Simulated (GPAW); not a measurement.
**O K ELNES/XANES of MnPbO3 (Pm-3m) from DFT**

What does one-electron theory with a core hole give for the O K edge of MnPbO3 (Pm-3m)?

Calculated with GPAW 26.7.0; X-ray absorption from dipole matrix elements to empty bands, plane-wave PAW LDA, without spin-orbit coupling.

## 1. Set-up

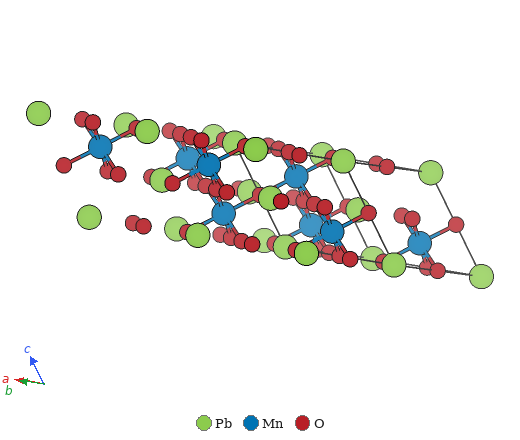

The starting structure, seen from a free direction (lead green, manganese blue, oxygen red). 2×2×1 cells are drawn. Some periodic images of atoms are drawn too.

Coordinates:

```cif
data_structure
_symmetry_space_group_name_H-M 'Pm-3m'
_symmetry_Int_Tables_number 221
_cell_length_a 3.9146
_cell_length_b 3.9146
_cell_length_c 3.9146
_cell_angle_alpha 90.000
_cell_angle_beta 90.000
_cell_angle_gamma 90.000
_cell_volume 59.99
loop_
_atom_site_label
_atom_site_type_symbol
_atom_site_symmetry_multiplicity
_atom_site_Wyckoff_symbol
_atom_site_fract_x
_atom_site_fract_y
_atom_site_fract_z
_atom_site_occupancy
Pb1 Pb 1 a 0.00000 0.00000 0.00000 1
Mn1 Mn 1 b 0.50000 0.50000 0.50000 1
O1 O 3 c 0.50000 0.50000 0.00000 1
```

## 2. The field without a hole

A plain self-consistent run shows whether there is a gap and which moments survive; both decide the set-up of the core-hole run.

scf.py

```python
import numpy as np
from ase import Atoms
from ase.parallel import parprint, paropen
from gpaw import GPAW, PW, FermiDirac, Mixer, MixerDif, setup_paths
from gpaw.test import gen
setup_paths.insert(0, '.')
gen('O', name='nch1s', xcname='LDA', corehole=(1, 0, 0), write_xml=True)
from gpaw.mpi import world
world.barrier()

atoms = Atoms('Pb2Mn2O6',
    cell=[[3.914633, 3.914633, 0],
     [0, 3.914633, 3.914633],
     [3.914633, 0, 3.914633]],
    scaled_positions=[[0, 0, 0],
     [0.5, 0.5, 0.5],
     [0.25, 0.25, 0.25],
     [0.75, 0.75, 0.75],
     [0.5, 0, 0],
     [0, 0.5, 0.5],
     [0, 0, 0.5],
     [0.5, 0.5, 0],
     [0, 0.5, 0],
     [0.5, 0, 0.5]],
    magmoms=[0.0, 0.0, 4.0, -4.0, 0.0, 0.0, 0.0, 0.0, 0.0, 0.0],
    pbc=True)
atoms.calc = calc = GPAW(legacy_gpaw=True, mode=PW(500), xc='LDA', setups={4: 'nch1s'},
    kpts={'size': (5, 5, 5), 'gamma': True}, occupations=FermiDirac(0.05),
    charge=0, mixer=MixerDif(0.05, 8, 50), maxiter=150,
    convergence={'density': 0.0001}, txt='scf.txt')
energy = atoms.get_potential_energy() + calc.get_reference_energy()
ef = calc.get_fermi_level()
out = dict(energy=energy, fermi=ef, forces=atoms.get_forces().tolist(), magmoms=atoms.get_magnetic_moments().tolist())
parprint(f'all-electron energy {energy:.4f} eV, Fermi level {ef:.4f} eV')
ev = np.array([[calc.get_eigenvalues(k, s) for k in range(len(calc.get_ibz_k_points()))] for s in range(calc.get_number_of_spins())])
out['homo'], out['lumo'], out['counts'] = ev[ev < ef].max(), ev[ev > ef].min(), sorted(set((ev < ef).sum((0, 2)).tolist()))
out['filled'] = (ev[:, 0] < ef).sum(1).tolist()
import json
with paropen('out.json', 'w') as f:
    json.dump(out, f)
```

On the command line:

```bash
$ OMP_NUM_THREADS=1 mpirun -n 4 gpaw python scf.py
```

Numbers of over 12 decimals in the logs are rounded to 6 here.

The log of the run:

```text
Input parameters:
  convergence: {density: 0.0001}
  kpts: {gamma: True,
         size: (5, 5, 5)}
  maxiter: 150
  mixer: {backend: pulay,
          beta: 0.05,
          method: difference,
          nmaxold: 8,
          weight: 50}
  mode: {ecut: 500.0,
         name: pw}
  occupations: {fixmagmom: False,
                name: fermi-dirac,
                width: 0.05}
  setups: {4: nch1s}

Initialize ...

[... PAW data sets ...]

Reference energy: -1209020.259620  # eV

Spin-polarized calculation.
Initial magnetic moment: 0.000000

[... convergence settings ...]
Symmetries present (total): 4
  [... symmetry matrices ...]

125 k-points: 5 x 5 x 5 Monkhorst-Pack grid
27 k-points in the irreducible part of the Brillouin zone
       k-points in crystal coordinates                weights
   0:     0.00000000    0.00000000    0.00000000          1/125
   1:     0.00000000    0.20000000   -0.20000000          2/125
   2:     0.00000000    0.20000000    0.00000000          4/125
   3:     0.00000000    0.20000000    0.20000000          2/125
   4:     0.00000000    0.40000000   -0.40000000          2/125
   5:     0.00000000    0.40000000   -0.20000000          4/125
   6:     0.00000000    0.40000000    0.00000000          4/125
   7:     0.00000000    0.40000000    0.20000000          4/125
   8:     0.00000000    0.40000000    0.40000000          2/125
   9:     0.20000000   -0.40000000   -0.40000000          2/125
          ...
  26:     0.40000000    0.40000000    0.40000000          4/125

Wave functions: Plane wave expansion
  Cutoff energy: 500.000 eV
  Number of coefficients (min, max): 3018, 3071
  Pulay-stress correction: 0.000000 eV/Ang^3 (de/decut=0.000000)
  Using FFTW library
  Wavefunction extrapolation:
    Improved wavefunction reuse through dual PAW basis

Occupation numbers: Fermi-Dirac:
  width: 0.0500  # eV

Eigensolver
   Davidson(niter=2)

Densities:
  Coarse grid: 30*30*30 grid
  Fine grid: 60*60*60 grid
  Total Charge: 0.000000

Density mixing:
  Method: difference
  Backend: pulay
  Linear mixing parameter: 0.05
  old densities: 8
  Width of damping distribution: 1.1
  Damping of long wavelength oscillations: 50

[... Hamiltonian set-up ...]
Number of atoms: 10
Number of atomic orbitals: 68
Number of bands in calculation: 61
Number of valence electrons: 94
Bands to converge: occupied

... initialized

Initializing position-dependent things.

Density initialized from atomic densities
Creating initial wave functions:
  61 bands from LCAO basis set

                         Mn

                   Pb
             O

              O
        O    Mn   O
            O
             O
       Pb

Atomic positions and initial magnetic moments

Positions:
   0 Pb     0.000000    0.000000    0.000000    ( 0.0000,  0.0000,  0.0000)
   1 Pb     3.914633    3.914633    3.914633    ( 0.0000,  0.0000,  0.0000)
   2 Mn     1.957316    1.957316    1.957316    ( 0.0000,  0.0000,  4.0000)
   3 Mn     5.871949    5.871949    5.871949    ( 0.0000,  0.0000, -4.0000)
   4 O      1.957316    1.957316    0.000000    ( 0.0000,  0.0000,  0.0000)
   5 O      1.957316    1.957316    3.914633    ( 0.0000,  0.0000,  0.0000)
   6 O      1.957316    0.000000    1.957316    ( 0.0000,  0.0000,  0.0000)
   7 O      1.957316    3.914633    1.957316    ( 0.0000,  0.0000,  0.0000)
   8 O      0.000000    1.957316    1.957316    ( 0.0000,  0.0000,  0.0000)
   9 O      3.914633    1.957316    1.957316    ( 0.0000,  0.0000,  0.0000)

Unit cell:
           periodic     x           y           z      points  spacing
  1. axis:    yes    3.914633    3.914633    0.000000    30     0.1507
  2. axis:    yes    0.000000    3.914633    3.914633    30     0.1507
  3. axis:    yes    3.914633    0.000000    3.914633    30     0.1507

  Lengths:   5.536127   5.536127   5.536127
  Angles:   60.000000  60.000000  60.000000

[...]
iter:  11   -77.305597   -2.51  -2.03    -0.0000
iter:  12   -77.255717   -2.82  -2.32    +0.0000
iter:  13   -77.255098   -3.98  -2.77    +0.0000
iter:  14   -77.268860c  -3.63  -2.92    +0.0000
iter:  15   -77.261473c  -3.93  -2.78    +0.0000
iter:  16   -77.267739c  -3.45  -2.94    -0.0000
iter:  17   -77.261599c  -4.93  -2.61    -0.0000
iter:  18   -77.261864c  -4.89  -2.79    +0.0000
iter:  19   -77.260632c  -5.34  -2.72    +0.0000
iter:  20   -77.259593c  -5.36  -2.83    +0.0000
[...]
iter:  24   -77.258953c  -6.04  -3.84    +0.0000
iter:  25   -77.258936c  -6.35  -3.75    +0.0000
iter:  26   -77.258830c  -6.26  -3.84    -0.0000
iter:  27   -77.258809c  -7.11  -4.21c   -0.0000
iter:  28   -77.258790c  -6.79  -4.36c   -0.0000
iter:  29   -77.258789c  -7.55c -4.45c   +0.0000

Converged after 29 iterations.

Dipole moment: (0.000000, 0.000000, 0.000000) |e|*Ang

Total magnetic moment: (0.000000, 0.000000, 0.000000)
Local magnetic moments:
   0 Pb ( 0.000000,  0.000000,  0.000000)
   1 Pb ( 0.000000,  0.000000,  0.000000)
   2 Mn ( 0.000000,  0.000000,  2.461195)
   3 Mn ( 0.000000,  0.000000, -2.461195)
   4 O  ( 0.000000,  0.000000,  0.000000)
   5 O  ( 0.000000,  0.000000,  0.000000)
   6 O  ( 0.000000,  0.000000,  0.000000)
   7 O  ( 0.000000,  0.000000,  0.000000)
   8 O  ( 0.000000,  0.000000,  0.000000)
   9 O  ( 0.000000,  0.000000,  0.000000)

Energy contributions relative to reference atoms: (reference = -1209020.259620)

Kinetic:        +20.049523
Potential:      -27.728359
External:        +0.000000
XC:             -69.696109
Entropy (-ST):   -0.018226
Local:           +0.125268
SIC:             +0.000000
--------------------------
Free energy:    -77.267902
Extrapolated:   -77.258789

Spin contamination: 2.696488 electrons
Showing only first 2 kpts
                      Up                     Down
 Kpt  Band  Eigenvalues  Occupancy  Eigenvalues  Occupancy
  0    45      5.93221    1.00000      5.93221    1.00000
  0    46      5.93221    1.00000      5.93221    1.00000
  0    47      6.60829    0.33351      6.60829    0.33351
  0    48      6.60829    0.33351      6.60829    0.33351

  1    45      5.81038    1.00000      5.81038    1.00000
  1    46      5.88145    1.00000      5.88145    1.00000
  1    47      7.11422    0.00002      7.11422    0.00002
  1    48      7.72838    0.00000      7.72838    0.00000

Fermi level: 6.57367

Gap: 0.088 eV
Transition (v -> c):
  (s=1, k=23, n=46, [0.40, 0.40, -0.20]) -> (s=0, k=8, n=47, [0.00, 0.40, 0.40])
Direct/indirect transitions are different
Direct gap: 0.391 eV
Transition at: (s=1->0, k=8, n=46, [0.00, 0.40, 0.40])

Forces in eV/Ang:
  0 Pb    0.00000    0.00000   -0.00000
  1 Pb    0.00000    0.00000    0.00000
  2 Mn    0.00000    0.00000    0.00000
  3 Mn    0.00000    0.00000   -0.00000
  4 O     0.00000    0.00000    0.00000
  5 O     0.00000    0.00000   -0.00000
  6 O    -0.00000    0.00000   -0.00000
  7 O     0.00000   -0.00000   -0.00000
  8 O     0.00000   -0.00000   -0.00000
  9 O    -0.00000    0.00000   -0.00000
Scalar-relativistic atomic LDA calculation for O (Oxygen, Z=8)
Core hole in 1s state (1s occupation: 2.0)
300 radial gridpoints.
|------------------------------------------------|
|------------------------------------------------|
[... the atom generator's iteration count ...]

Energy contributions:
-------------------------
Kinetic:      +74.266897
XC:            -7.772280
Potential:   -141.018865
-------------------------
Total:        -74.524248

state      eigenvalue         ekin         rmax
-----------------------------------------------
1s^2.0 :   -18.772897    28.821965        0.130
2s^2.0 :    -0.872866     3.204810        0.874
2p^4.0 :    -0.337925     2.553337        0.813
-----------------------------------------------
(units: Bohr and Hartree)

Generating PAW setup
Kinetic energy of the core from tauc = 57.689706
Cutoffs:
rc(s)=1.300
rc(p)=1.130
rc(d)=1.170
rc(vbar)=1.300
rc(comp)=1.260
rc(nct)=1.300

Kinetic energy of the core states: 57.643930
Charge: 0.0
Core electrons: 2.0
Valence electrons: 6.0
Pseudo-core charge: 0.000776
Shape function alpha=6.299
Pseudo-electron charge 5.666261
state    eigenvalue         norm
--------------------------------
2s(2) :    -0.872866     1.079797
*s    :     0.127134
2p(4) :    -0.337925     0.876472
*p    :     0.662075
*d    :     0.000000
--------------------------------

Diagonalizing with gridspacing h=0.050

state   all-electron     PAW
-------------------------------
2s:      -0.872866    -0.873954
2p:      -0.337925    -0.341740
*d:                    0.050276
*f:                    0.077289
-------------------------------
all-electron energy -1209097.5184 eV, Fermi level 6.5737 eV
```

The job ended after 2 min (4 MPI ranks of Arm Neoverse V2, shared host; peak memory 0.41 GiB; 8 min of CPU time).

The mesh shows a gap of only 0.09 eV, so the system is treated as a metal and the core electron is put at the Fermi level (neutral cell).

Site moments (μB): 0.00, 0.00, 2.46, -2.46, 0.00, 0.00, 0.00, 0.00, 0.00, 0.00.

## 3. Cell without a hole, the energy reference

The photon energy needs a difference of total energies, so the cell and mesh of the coming hole run are first run without a hole.

scf.py, as its differences from that of step 2:

```diff
@@ -27,3 +27,3 @@
 atoms.calc = calc = GPAW(legacy_gpaw=True, mode=PW(500), xc='LDA', setups={4: 'nch1s'},
-    kpts={'size': (5, 5, 5), 'gamma': True}, occupations=FermiDirac(0.05),
+    kpts={'size': (4, 4, 4), 'gamma': True}, occupations=FermiDirac(0.1),
     charge=0, mixer=MixerDif(0.05, 8, 50), maxiter=150,
```

The log of the run:

```text
Input parameters:
  convergence: {density: 0.0001}
  kpts: {gamma: True,
         size: (4, 4, 4)}
  maxiter: 150
  mixer: {backend: pulay,
          beta: 0.05,
          method: difference,
          nmaxold: 8,
          weight: 50}
  mode: {ecut: 500.0,
         name: pw}
  occupations: {fixmagmom: False,
                name: fermi-dirac,
                width: 0.1}
  setups: {4: nch1s}

Initialize ...

[...]
2s(2) :    -0.872866     1.079797
*s    :     0.127134
2p(4) :    -0.337925     0.876472
*p    :     0.662075
*d    :     0.000000
--------------------------------

Diagonalizing with gridspacing h=0.050

state   all-electron     PAW
-------------------------------
2s:      -0.872866    -0.873954
2p:      -0.337925    -0.341740
*d:                    0.050276
*f:                    0.077289
-------------------------------
all-electron energy -1209097.5190 eV, Fermi level 6.6401 eV
[key lines of the parts left out:]
Converged after 44 iterations.
Dipole moment: (-0.000000, -0.000000, -0.000000) |e|*Ang
Free energy:    -77.300156
Fermi level: 6.64006
```

The job ended after 2.1 min (4 MPI ranks; peak memory 0.4 GiB; 8.5 min of CPU time).

Reference energy: -1209097.519 eV with the cores included.

[end of part 1 of 2]

[Banner, clock and machine lines of the logs are left out without a mark of their own.]

[Logs are printed without paths, hosts, clocks, repeated set-up lines and the standing remarks that a program may print on its own settings, such as how far it seeks lower states.]

[Hosts, paths, dates, database ids (printed as entryN), source tags and the programs' standing remarks are cut or masked in the printed files.]

[Lists of maxima count a maximum above −3 eV only where it reaches 4 % of the highest in the window and stands out from its surroundings by 2 % of it (1.5 % where it reaches 55 %); shoulders and weaker maxima are passed over, and of the rest the first, up to two pre-edge ones and the few strongest are named.]
